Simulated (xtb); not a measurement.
# CH4Si: energy and gradient calculation

System: CH4Si, multiplicity 3, SMILES [CH][SiH3].
Method: GFN0-xTB (xtb 6.7.1).

The geometry comes from this level: GFN2-xTB.

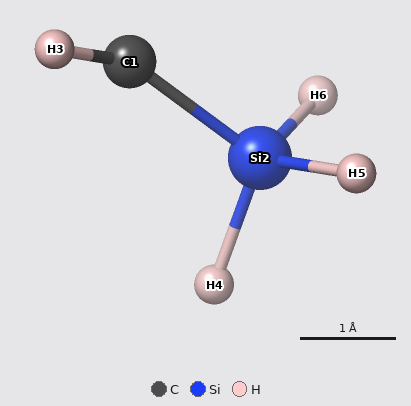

Figure 1. The structure as given in the input (ball-and-stick view, seen at a tilt; atoms are numbered from 1 in the order of the input).

## The input (input.xyz)
```
6
CH4Si
C      0.66731    -0.85217     0.73460
Si    -0.25890     0.40430    -0.17859
H      1.13789    -1.81349     0.73098
H     -1.54412    -0.14320    -0.64462
H      0.51145     0.86097    -1.34752
H     -0.51362     1.54359     0.70517
```

## File detailed.inp
```
$chrg 0
$spin 2
$end
```

Run as:
```bash
xtb --gfn 0 --grad --input detailed.inp -- input.xyz > xtb.out
```

## The program's output
```
* xtb version 6.7.1
   ID    Z sym.   atoms
    1    6 C      1
    2   14 Si     2
    3    1 H      3-6

           -------------------------------------------------
          |                Calculation Setup                |
           -------------------------------------------------

          program call               : xtb --gfn 0 --grad --input detailed.inp -- input.xyz
          coordinate file            : input.xyz
          omp threads                :                     1

           -------------------------------------------------
          |                 G F N 0 - x T B                 |
           -------------------------------------------------

      * Hamiltonian:
        H0-scaling (s, p, d)           2.000000    2.486800    2.270000
        zeta-weighting                 1.000000
      * Dispersion:
        s8                             2.850000
        a1                             0.800000
        a2                             4.600000
        s9                             0.000000
      * Repulsion:
        kExp                           1.500000
        rExp                           1.000000
      * Coulomb:
        alpha                          0.000000
        third order                    atomic
        anisotropic                    false
      * Polar bond correction:
        rad-shift                      0.053700
        strength                      -0.012900
        en-exp                         3.484700
        en-scale                       0.509700

          ...................................................
          :                      SETUP                      :
          :.................................................:
          :  # basis functions                  22          :
          :  # atomic orbitals                  21          :
          :  # shells                           13          :
          :  # electrons                        12          :
          :  electronic temp.          300.0000000     K    :
          :  accuracy                    1.0000000          :
          :  -> integral cutoff          0.2500000E+02      :
          :  -> integral neglect         0.1000000E-07      :
          ...................................................
  Checking positiv definite overlap ...  done.

         #    Occupation            Energy/Eh            Energy/eV
      -------------------------------------------------------------
         1        2.0000           -0.6305103             -17.1571
         2        2.0000           -0.5907607             -16.0754
         3        2.0000           -0.4771038             -12.9827
         4        2.0000           -0.4748720             -12.9219
         5        2.0000           -0.4727079             -12.8630
         6        1.0000           -0.3889165             -10.5830
         7        1.0000           -0.3837046             -10.4411 (HOMO)
         8                         -0.2209321              -6.0119 (LUMO)
         9                         -0.2142295              -5.8295
        10                         -0.2077007              -5.6518
        11                         -0.1238881              -3.3712
        12                         -0.1013641              -2.7583
       ...                                ...                  ...
        21                          0.7492721              20.3887
      -------------------------------------------------------------
                  HL-Gap            0.1627725 Eh            4.4293 eV
             Fermi-level            0.0000000 Eh            0.0000 eV

 EHT (total)                   0 d,  0 h,  0 min,  0.001 sec
 EHT setup                      ...        0 min,  0.000 sec (  3.722%)
 Coordination number            ...        0 min,  0.000 sec (  3.136%)
 EEQ model density              ...        0 min,  0.000 sec (  2.389%)
 D4 Dispersion                  ...        0 min,  0.000 sec (  8.164%)
 Integral evaluation            ...        0 min,  0.000 sec ( 25.091%)
 Cholesky factorization         ...        0 min,  0.000 sec (  1.915%)
 Zeroth order Hamiltonian       ...        0 min,  0.000 sec ( 12.726%)
 Gradient calculation           ...        0 min,  0.000 sec ( 35.175%)

         :::::::::::::::::::::::::::::::::::::::::::::::::::::
         ::                     SUMMARY                     ::
         :::::::::::::::::::::::::::::::::::::::::::::::::::::
         :: total energy              -6.047569821916 Eh    ::
         :: gradient norm              0.015843962734 Eh/a0 ::
         :: HOMO-LUMO gap              4.429264400610 eV    ::
         ::.................................................::
         :: H0 energy                 -6.064530745664 Eh    ::
         :: repulsion energy           0.073652801332 Eh    ::
         :: electrostat energy        -0.055872965728 Eh    ::
         :: -> Gsolv                   0.000000000000 Eh    ::
         ::    -> Gsasa                0.000000000000 Eh    ::
         ::    -> Gshift               0.000000000000 Eh    ::
         :: dispersion energy         -0.000818911856 Eh    ::
         :: short-range corr.          0.000000000000 Eh    ::
         :: add. restraining           0.000000000000 Eh    ::
         :: total charge              -0.000000000000 e     ::
         :::::::::::::::::::::::::::::::::::::::::::::::::::::

           -------------------------------------------------
          |                Property Printout                |
           -------------------------------------------------

    * Orbital Energies and Occupations

         #    Occupation            Energy/Eh            Energy/eV
      -------------------------------------------------------------
         1        2.0000           -0.6305103             -17.1571
         2        2.0000           -0.5907607             -16.0754
         3        2.0000           -0.4771038             -12.9827
         4        2.0000           -0.4748720             -12.9219
         5        2.0000           -0.4727079             -12.8630
         6        1.0000           -0.3889165             -10.5830
         7        1.0000           -0.3837046             -10.4411 (HOMO)
         8                         -0.2209321              -6.0119 (LUMO)
         9                         -0.2142295              -5.8295
        10                         -0.2077007              -5.6518
        11                         -0.1238881              -3.3712
        12                         -0.1013641              -2.7583
        13                         -0.1012802              -2.7560
        14                         -0.0730920              -1.9889
        15                         -0.0339779              -0.9246
        16                         -0.0268132              -0.7296
        17                          0.2569668               6.9924
        18                          0.5430132              14.7761
       ...                                ...                  ...
        21                          0.7492721              20.3887
      -------------------------------------------------------------
                  HL-Gap            0.1627725 Eh            4.4293 eV
             Fermi-level            0.0000000 Eh            0.0000 eV

     #   Z          covCN         q      C6AA      α(0)
     1   6 C        1.810    -0.548    51.605    11.594
     2  14 Si       3.633     0.563   135.652    21.562
     3   1 H        0.927     0.243     0.903     1.486
     4   1 H        0.916    -0.088     5.164     3.554
     5   1 H        0.916    -0.088     5.166     3.555
     6   1 H        0.918    -0.082     4.978     3.490

 Mol. C6AA /au·bohr⁶  :        700.862737
 Mol. C8AA /au·bohr⁸  :      26733.597895
 Mol. α(0) /au        :         45.241577

Wiberg/Mayer (AO) data.
largest (>0.10) Wiberg bond orders for each atom

 ---------------------------------------------------------------------------
     #   Z sym  total        # sym  WBO       # sym  WBO       # sym  WBO
 ---------------------------------------------------------------------------
     1   6 C    2.329 --     2 Si   1.309     3 H    0.967
     2  14 Si   4.000 --     1 C    1.309     6 H    0.891     5 H    0.884
                             4 H    0.883
     3   1 H    1.002 --     1 C    0.967
     4   1 H    0.909 --     2 Si   0.883
     5   1 H    0.909 --     2 Si   0.884
     6   1 H    0.906 --     2 Si   0.891
 ---------------------------------------------------------------------------

Topologies differ in total number of bonds
Writing topology from bond orders to xtbtopo.mol

 dipole moment from electron density (au)
     X       Y       Z
   0.2672  -0.4839   0.0863  total (Debye):    1.422

           -------------------------------------------------
          | TOTAL ENERGY               -6.047569821916 Eh   |
          | GRADIENT NORM               0.015843962734 Eh/α |
          | HOMO-LUMO GAP               4.429264400610 eV   |
           -------------------------------------------------

------------------------------------------------------------------------
------------------------------------------------------------------------
 total:
 *  cpu-time:     0 d,  0 h,  0 min,  0.011 sec
 * ratio c/w:     1.000 speedup
 SCF:
 *  cpu-time:     0 d,  0 h,  0 min,  0.001 sec
 * ratio c/w:     1.000 speedup
```

## Summary

```json
{"quantity": "outcome", "value": "converged"}
{"quantity": "electrons treated", "value": "12"}
{"quantity": "total energy", "value": "−6.047570 hartree"}
{"quantity": "dispersion energy", "value": "−0.000819 hartree"}
{"quantity": "basis functions", "value": "22"}
{"quantity": "largest force", "value": "0.671 eV/Å"}
{"quantity": "dipole moment", "value": "1.42 D"}
{"quantity": "hardware", "value": "1 thread of AMD EPYC (Zen 4), 64 GiB of memory available, shared host"}
{"quantity": "peak memory", "value": "0.07 GiB"}
```
